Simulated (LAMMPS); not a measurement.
# From melt to solid: 50SiO₂–25Al₂O₃–25CaO (mol %) glass

91 atoms are held at 4500 K as a melt and then, over the shaded 420 ps, cooled to 300 K at 10 K/ps at fixed volume, with the pair potential of Pedone and co-workers (2006) in LAMMPS; the cell has 2.71 g/cm³. Dots are single snapshots, and so few atoms make the temperature jump about.

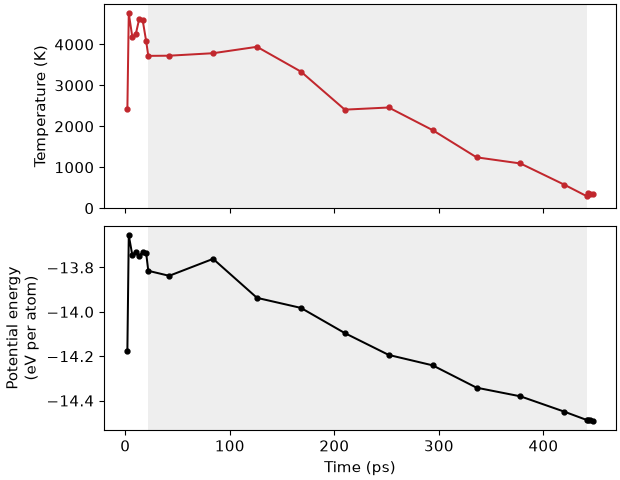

From the melt to the end the potential energy falls by 0.74 eV per atom. Atoms that swing about fixed places lose 3/2 k_B of it for each kelvin, 0.50 eV from the mean 4251 K of the melt to 349 K; the other 0.24 eV goes with the change of structure, and with the wider swings of a melt. 10 K/ps is 1 × 10¹³ K/s, many orders of magnitude faster than glass is made in practice.

Unless a measurement is named, the values are calculated.

Measured cost: 98 s on 1 thread of Arm Neoverse V1, shared host (LAMMPS, preparing the cell, CaAl2Si2O8, 91 atoms).
